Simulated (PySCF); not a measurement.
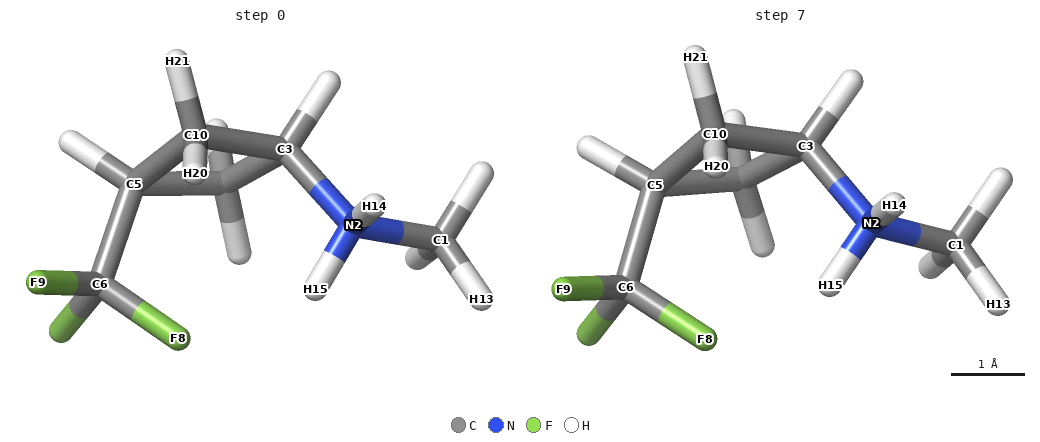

The structure of C6H11F3N (charge +1) before (left) and after (right) a relaxation, at one scale.

Style: stick. Shown at a tilt.

The start comes from GFN2-xTB. Its atoms were then displaced at random by about 0.01 Å.

Level of theory: PBE0-D3(BJ)/def2-SVP geometry optimisation, gas phase (PySCF 2.14.0, density-fitted response routines). 

Q: Summarise the run.

A: The energy falls by 16.6 kJ/mol in 7 geometry steps. The largest move after the best rigid fit is that of an H atom, 0.16 Å. By element the largest moves are H 0.16 Å, F 0.12 Å, C 0.10 Å, N 0.03 Å. Some distances before and after: C–H 1.052 → 1.097 Å, C–C 1.575 → 1.544 Å, C–C 1.510 → 1.540 Å, C–H 1.120 → 1.099 Å. Bond angles that change, for instance: C–C–H 112.7° → 117.1°, C–C–H 115.1° → 111.4°, C–C–H 113.5° → 117.0°. Cost: 2.8 min on 1 thread of Intel(R) Xeon(R) Platinum 8488C, on a shared host.
